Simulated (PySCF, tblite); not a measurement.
# C₁₀H₁₁Cl₃N₂OTi, an adsorbate on a surface model (graphene edge): infrared bands, NMR shifts, interaction energy, core binding energies and electronic excitations, part 2 of 4

tblite 0.8.0 and PySCF 2.14.0. Atoms count from 0, parts from 1.

## Step 4: NMR shieldings: PBE0/pcSseg-1

What the job is given:

```
{"job": {"kind": "nmr", "xc": "PBE0", "basis": "pcSseg-1"}, "charge": 0, "multiplicity": 1, "parts": [{"atoms": "0-21", "charge": 0, "multiplicity": 1}, {"atoms": "22-27", "charge": 0, "multiplicity": 1}]}
C      2.231178    -0.154691    -1.364658
C      0.963049     0.283762    -1.776866
C     -0.133469     0.052928    -0.991743
C      0.000083    -0.618957     0.241839
C      1.276936    -1.078850     0.655120
C      2.383238    -0.825456    -0.183356
C      1.403501    -1.756002     1.886835
C      0.311384    -1.961955     2.683703
C     -0.954766    -1.503940     2.298265
C     -1.119640    -0.837716     1.103052
O     -2.315981    -0.366314     0.738338
Ti    -2.843269     1.212807     0.371473
Cl    -4.446590     1.849375     1.697420
Cl    -2.946895     2.429777    -1.436558
Cl    -1.269244     2.330726     1.367258
H      3.086933     0.041160    -1.993216
H      0.857825     0.804700    -2.716678
H     -1.128984     0.377775    -1.316186
H      3.357979    -1.167783     0.132302
H      2.379919    -2.100817     2.192153
H      0.414145    -2.474139     3.628531
H     -1.814365    -1.645300     2.939994
N     -4.496724     0.056609    -0.681704
N     -5.141372    -0.912728     0.200038
H     -4.242220    -0.454695    -1.537699
H     -5.223485     0.731201    -0.952522
H     -5.512762    -0.381059     0.992456
H     -4.403399    -1.518668     0.568964
```

With the program's defaults for keys left out, this is: GIAO PBE0/pcSseg-1 NMR shielding, non-relativistic, gas phase.

The program printed:

```text
coarse grid: 120816 points
cycle   1  E = -2800.9264418402  dE =  3.002e+00  |g| = 1.085e+00  |ddm| = 5.872e+00
cycle   2  E = -2791.8375417883  dE =  9.089e+00  |g| = 7.891e+00  |ddm| = 3.894e+00
cycle   3  E = -2801.0346926680  dE = -9.197e+00  |g| = 8.966e-01  |ddm| = 3.220e+00
cycle   4  E = -2801.1498951531  dE = -1.152e-01  |g| = 3.762e-01  |ddm| = 9.149e-01
cycle   5  E = -2801.1784836588  dE = -2.859e-02  |g| = 7.427e-02  |ddm| = 3.536e-01
cycle   6  E = -2801.1792006208  dE = -7.170e-04  |g| = 4.630e-02  |ddm| = 1.229e-01
cycle   7  E = -2801.1796697231  dE = -4.691e-04  |g| = 1.744e-02  |ddm| = 6.616e-02
cycle   8  E = -2801.1797489394  dE = -7.922e-05  |g| = 3.314e-03  |ddm| = 2.189e-02
cycle   9  E = -2801.1797513715  dE = -2.432e-06  |g| = 1.084e-03  |ddm| = 3.798e-03
final grid: 252856 points
cycle  10  E = -2801.1798629355  dE =  6.424e-07  |g| = 2.360e-03  |ddm| = 7.744e-03
cycle  11  E = -2801.1798538994  dE =  9.036e-06  |g| = 6.823e-03  |ddm| = 8.120e-03
cycle  12  E = -2801.1798639711  dE = -1.007e-05  |g| = 1.132e-03  |ddm| = 6.224e-03
cycle  13  E = -2801.1798642750  dE = -3.039e-07  |g| = 9.780e-05  |ddm| = 1.097e-03
cycle  14  E = -2801.1798642772  dE = -2.256e-09  |g| = 2.982e-05  |ddm| = 1.294e-04
cycle  15  E = -2801.1798642774  dE = -1.937e-10  |g| = 1.810e-05  |ddm| = 5.074e-05
converged SCF energy = -2801.1798642774

GIAO shielding tensors (ppm)
atom      isotropic    diamagn.    paramagn.     s11        s22        s33       span
  0 C       54.218     255.150    -200.931    -54.723     40.038    177.340    232.063
  1 C       54.832     252.875    -198.042    -52.603     37.693    179.408    232.011
  2 C       57.624     254.584    -196.960    -44.958     41.975    175.854    220.811
  3 C       55.817     258.230    -202.413    -19.619      1.701    185.369    204.988
  4 C       48.581     253.455    -204.874    -22.995    -20.927    189.664    212.659
  5 C       52.468     249.946    -197.478    -49.000     42.479    163.925    212.925
  6 C       56.799     248.367    -191.568    -41.414     47.995    163.817    205.231
  7 C       56.507     255.966    -199.459    -51.404     45.010    175.916    227.320
  8 C       74.045     252.621    -178.576      4.759     51.161    166.215    161.455
  9 C       11.291     251.140    -239.850    -71.078      4.554    100.396    171.473
 10 O     -135.488     415.233    -550.721   -438.833   -171.641    204.010    642.843
 11 Ti    -637.482    1605.692   -2243.174   -833.696   -562.515   -516.235    317.461
 12 Cl     263.204    1151.458    -888.254   -171.924     92.485    869.050   1040.975
 13 Cl     281.318    1151.188    -869.870    -43.506     97.369    790.090    833.596
 14 Cl     105.381    1151.078   -1045.697   -375.940   -137.073    829.156   1205.096
 15 H       23.783      29.816      -6.033     19.500     25.048     26.800      7.300
 16 H       23.709      31.503      -7.794     19.206     24.285     27.635      8.429
 17 H       23.027      34.448     -11.421     17.453     24.748     26.879      9.426
 18 H       23.514      31.750      -8.236     18.573     24.227     27.742      9.170
 19 H       23.812      31.362      -7.550     18.909     24.826     27.702      8.792
 20 H       23.914      28.526      -4.612     19.512     25.379     26.851      7.339
 21 H       24.434      31.151      -6.718     19.773     25.692     27.836      8.063
 22 N      161.089     319.441    -158.352    137.499    144.582    201.186     63.686
 23 N      165.401     309.765    -144.364    125.019    143.455    227.730    102.711
 24 H       27.986      29.867      -1.882     22.844     26.470     34.643     11.800
 25 H       28.022      31.634      -3.612     22.281     27.164     34.622     12.341
 26 H       27.432      30.540      -3.107     22.894     26.264     33.139     10.245
 27 H       27.657      29.902      -2.244     22.320     26.433     34.219     11.898

== part 1 alone, relaxed ==
coarse grid: 100688 points
cycle   1  E = -2689.1866980588  dE =  2.879e+00  |g| = 1.059e+00  |ddm| = 5.443e+00
cycle   2  E = -2678.2579733790  dE =  1.093e+01  |g| = 8.301e+00  |ddm| = 3.901e+00
cycle   3  E = -2689.2213592393  dE = -1.096e+01  |g| = 1.075e+00  |ddm| = 3.278e+00
cycle   4  E = -2689.4071602947  dE = -1.858e-01  |g| = 2.897e-01  |ddm| = 9.030e-01
cycle   5  E = -2689.4243075918  dE = -1.715e-02  |g| = 8.286e-02  |ddm| = 3.012e-01
cycle   6  E = -2689.4251790563  dE = -8.715e-04  |g| = 5.178e-02  |ddm| = 1.212e-01
cycle   7  E = -2689.4257918229  dE = -6.128e-04  |g| = 1.524e-02  |ddm| = 6.773e-02
cycle   8  E = -2689.4258510120  dE = -5.919e-05  |g| = 4.199e-03  |ddm| = 2.051e-02
cycle   9  E = -2689.4258549189  dE = -3.907e-06  |g| = 8.888e-04  |ddm| = 4.160e-03
final grid: 209384 points
cycle  10  E = -2689.4259512375  dE =  2.028e-07  |g| = 1.564e-03  |ddm| = 5.956e-03
cycle  11  E = -2689.4259485059  dE =  2.732e-06  |g| = 3.711e-03  |ddm| = 5.150e-03
cycle  12  E = -2689.4259516598  dE = -3.154e-06  |g| = 9.914e-04  |ddm| = 3.838e-03
cycle  13  E = -2689.4259518681  dE = -2.083e-07  |g| = 1.580e-04  |ddm| = 8.447e-04
cycle  14  E = -2689.4259518739  dE = -5.823e-09  |g| = 2.703e-05  |ddm| = 1.735e-04
cycle  15  E = -2689.4259518741  dE = -1.546e-10  |g| = 1.294e-05  |ddm| = 3.445e-05
converged SCF energy = -2689.4259518741

GIAO shielding tensors (ppm)
atom      isotropic    diamagn.    paramagn.     s11        s22        s33       span
  0 C       53.627     254.740    -201.113    -55.788     38.946    177.722    233.510
  1 C       55.021     252.082    -197.061    -49.359     35.094    179.327    228.686
  2 C       55.292     253.565    -198.272    -45.906     38.605    173.178    219.084
  3 C       55.684     257.899    -202.215    -17.048      1.264    182.836    199.884
  4 C       48.324     253.294    -204.971    -23.454    -20.677    189.102    212.556
  5 C       52.198     248.870    -196.672    -49.642     41.890    164.346    213.988
  6 C       55.021     249.152    -194.131    -44.539     45.452    164.150    208.689
  7 C       55.837     255.457    -199.619    -52.541     43.740    176.313    228.854
  8 C       70.907     252.999    -182.093     -2.062     46.678    168.104    170.166
  9 C       19.893     250.870    -230.977    -65.470     28.283     96.867    162.337
 10 O     -141.780     409.534    -551.314   -481.329   -175.537    231.526    712.855
 11 Ti    -661.227    1603.878   -2265.105   -785.995   -674.249   -523.436    262.559
 12 Cl     166.260    1148.270    -982.010   -439.856     41.659    896.976   1336.832
 13 Cl     216.832    1149.027    -932.195   -321.587    100.991    871.092   1192.679
 14 Cl     124.869    1149.537   -1024.669   -318.111   -204.444    897.161   1215.272
 15 H       23.730      29.010      -5.280     19.517     24.835     26.838      7.321
 16 H       23.694      30.184      -6.489     19.244     24.416     27.422      8.177
 17 H       23.222      32.489      -9.267     17.641     24.933     27.092      9.451
 18 H       23.491      31.325      -7.833     18.628     24.090     27.755      9.127
 19 H       23.719      31.561      -7.842     18.951     24.463     27.742      8.791
 20 H       23.851      29.012      -5.161     19.606     25.121     26.826      7.220
 21 H       24.296      30.378      -6.082     19.874     25.728     27.287      7.413

== part 2 alone, relaxed ==
coarse grid: 4608 points
cycle   1  E = -111.6936964233  dE =  5.807e-02  |g| = 3.221e-01  |ddm| = 1.939e+00
cycle   2  E = -111.6936001183  dE =  9.631e-05  |g| = 3.345e-01  |ddm| = 4.982e-01
cycle   3  E = -111.7166691658  dE = -2.307e-02  |g| = 4.365e-02  |ddm| = 2.442e-01
cycle   4  E = -111.7170216490  dE = -3.525e-04  |g| = 4.724e-03  |ddm| = 2.771e-02
cycle   5  E = -111.7170262888  dE = -4.640e-06  |g| = 4.926e-04  |ddm| = 3.838e-03
final grid: 43472 points
cycle   6  E = -111.7224277288  dE = -1.023e-05  |g| = 6.678e-03  |ddm| = 1.133e-02
cycle   7  E = -111.7224231741  dE =  4.555e-06  |g| = 8.223e-03  |ddm| = 9.356e-03
cycle   8  E = -111.7224370729  dE = -1.390e-05  |g| = 1.867e-04  |ddm| = 5.168e-03
cycle   9  E = -111.7224370793  dE = -6.422e-09  |g| = 2.863e-05  |ddm| = 1.511e-04
cycle  10  E = -111.7224370796  dE = -2.732e-10  |g| = 6.192e-06  |ddm| = 4.687e-05
converged SCF energy = -111.7224370796

GIAO shielding tensors (ppm)
atom      isotropic    diamagn.    paramagn.     s11        s22        s33       span
  0 N      199.091     310.765    -111.674    155.907    181.993    259.371    103.464
  1 N      199.093     310.769    -111.677    155.940    181.955    259.383    103.443
  2 H       29.122      30.142      -1.020     22.799     27.299     37.268     14.470
  3 H       29.129      30.581      -1.453     21.830     27.968     37.589     15.759
  4 H       29.126      30.581      -1.455     21.823     27.969     37.584     15.761
  5 H       29.118      30.139      -1.022     22.794     27.297     37.261     14.467
```

It took 7.1 min on 1 thread of Arm Neoverse V2, shared host; peak memory 3 GiB.

Shifts follow as δ = σ(reference) − σ, with reference shieldings (ppm) from runs at the same level and on the same kind of geometry: $^{1}$H TMS 31.72, $^{13}$C TMS 186.9, $^{15}$N NH3 267.7, $^{17}$O H2O 336.1, $^{35}$Cl HCl 950. The references are single molecules in the gas phase, so shifts against H2O, NH3, PH3, H3PO4 or CFCl3 are not on the usual liquid scales and can be off by tens of ppm.

```
atoms                             environment  σ (ppm)  δ (ppm)
   C9                 carbon bonded to 2 C, O     11.3    175.6
   C4                    carbon bonded to 3 C     48.6    138.3
   C5                 carbon bonded to 2 C, H     52.5    134.5
   C0                 carbon bonded to 2 C, H     54.2    132.7
   C1                 carbon bonded to 2 C, H     54.8    132.1
   C3                    carbon bonded to 3 C     55.8    131.1
   C7                 carbon bonded to 2 C, H     56.5    130.4
   C6                 carbon bonded to 2 C, H     56.8    130.1
   C2                 carbon bonded to 2 C, H     57.6    129.3
   C8                 carbon bonded to 2 C, H     74.0    112.9
  H17      hydrogen on a carbon bonded to 2 C    23.03     8.69
  H18      hydrogen on a carbon bonded to 2 C    23.51     8.20
  H16      hydrogen on a carbon bonded to 2 C    23.71     8.01
  H15      hydrogen on a carbon bonded to 2 C    23.78     7.93
  H19      hydrogen on a carbon bonded to 2 C    23.81     7.90
  H20      hydrogen on a carbon bonded to 2 C    23.91     7.80
  H21      hydrogen on a carbon bonded to 2 C    24.43     7.28
  H26      hydrogen on a nitrogen bonded to N    27.43     4.28
  H27      hydrogen on a nitrogen bonded to N    27.66     4.06
  H24  hydrogen on a nitrogen bonded to N, Ti    27.99     3.73
  H25  hydrogen on a nitrogen bonded to N, Ti    28.02     3.69
  O10                  oxygen bonded to C, Ti   -135.5    471.6
 Ti11                 Ti bonded to 3 Cl, N, O     -637        –
 Cl14                   chlorine bonded to Ti      105      844
 Cl12                   chlorine bonded to Ti      263      687
 Cl13                   chlorine bonded to Ti      281      668
  N22           nitrogen bonded to N, Ti, 2 H    161.1    106.6
  N23               nitrogen bonded to N, 2 H    165.4    102.3
```

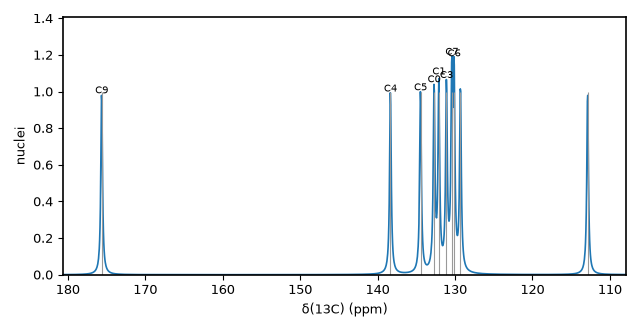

$^{13}$C lines at the computed shifts, without couplings. Lines are broadened to a width of 0.25 ppm (Lorentzian).

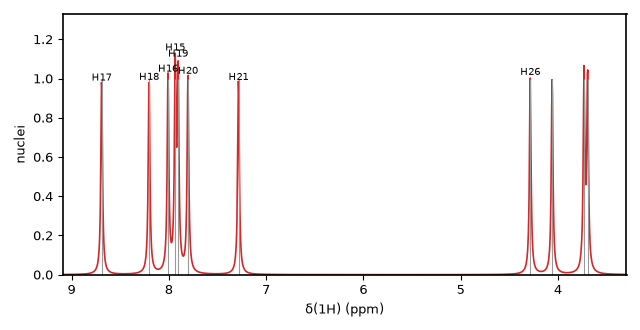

$^{1}$H lines at the computed shifts, without couplings. Lines are broadened to a width of 0.02 ppm (Lorentzian).

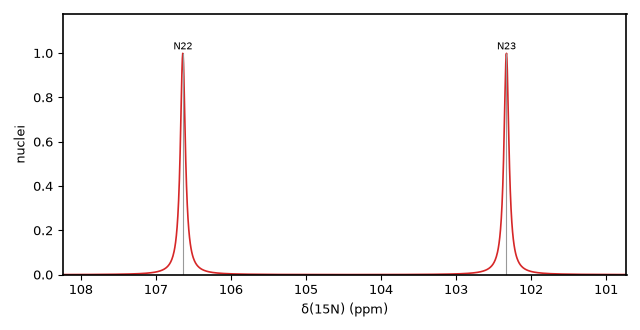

$^{15}$N lines at the computed shifts, without couplings. Lines are broadened to a width of 0.08 ppm (Lorentzian).

Charges from the same density, by scheme (e):

```
atoms  Mulliken    IAO  Hirshfeld  ESP fit
   C0     -0.05  -0.15      -0.04    -0.10
   C1     -0.05  -0.14      -0.04    -0.19
   C2     -0.02  -0.14      -0.05    -0.17
   C3     -0.16  -0.03      -0.01     0.10
   C4     -0.15   0.01       0.00     0.27
   C5     -0.03  -0.14      -0.04    -0.30
   C6     -0.02  -0.16      -0.05    -0.39
   C7     -0.04  -0.15      -0.05    -0.04
   C8     -0.08  -0.19      -0.06    -0.25
   C9      0.37   0.20       0.07     0.00
  O10     -0.70  -0.44      -0.20    -0.08
 Ti11      0.85   1.16       0.43     0.27
 Cl12     -0.30  -0.35      -0.16    -0.21
 Cl13     -0.30  -0.40      -0.19    -0.25
 Cl14     -0.20  -0.34      -0.16    -0.13
  N22     -0.36  -0.43      -0.11    -0.18
  N23     -0.29  -0.48      -0.19    -0.83
```

IAO charges:

C0 -0.15; C1 -0.14; C2 -0.14; C3 -0.03; C4 0.01; C5 -0.14; C6 -0.16; C7 -0.15; C8 -0.19; C9 0.20; O10 -0.44; Ti11 1.16; Cl12 -0.35; Cl13 -0.40; Cl14 -0.34; H15 0.16; H16 0.16; H17 0.13; H18 0.15; H19 0.15; H20 0.16; H21 0.16; N22 -0.43; N23 -0.48; H24 0.29; H25 0.29; H26 0.26; H27 0.26

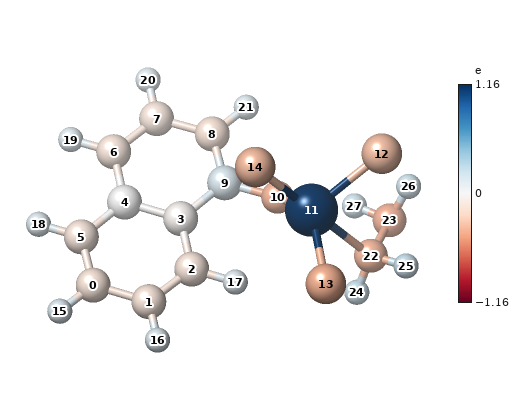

IAO charges, as colours on the atoms.

Mayer bond orders: C0–C1 1.31, C1–C2 1.57, C2–C3 1.29, C3–C4 1.27, C4–C5 1.27, C4–C6 1.28, C6–C7 1.55, C7–C8 1.31, C8–C9 1.56, C9–O10 0.80, O10–Ti11 0.88, Ti11–Cl12 1.10, Ti11–Cl13 1.11, Ti11–Cl14 1.30, C5–C0 1.55, C9–C3 1.19, N22–N23 0.98, Ti11–N22 0.34.

Ring of atoms C0, C1, C2, C3, C4, C5: NICS(0) -9.1, NICS(1) -11.7, NICS(1)zz -29.3 ppm (means of both faces).

Ring of atoms C3, C4, C6, C7, C8, C9: NICS(0) -9.8, NICS(1) -11.4, NICS(1)zz -27.5 ppm (means of both faces).

Against the parts alone, each relaxed by itself:

```
atom  σ alone (ppm)  σ in the cluster  shift on binding (ppm)
Cl12         166.26            263.20                  -96.94
Cl13         216.83            281.32                  -64.49
 N22         199.09            161.09                  +38.00
 N23         199.09            165.40                  +33.69
Ti11        -661.23           -637.48                  -23.74
 H26          29.13             27.43                   +1.69
 H27          29.12             27.66                   +1.46
 H24          29.12             27.99                   +1.14
 H25          29.13             28.02                   +1.11
```

[end of part 2 of 4]
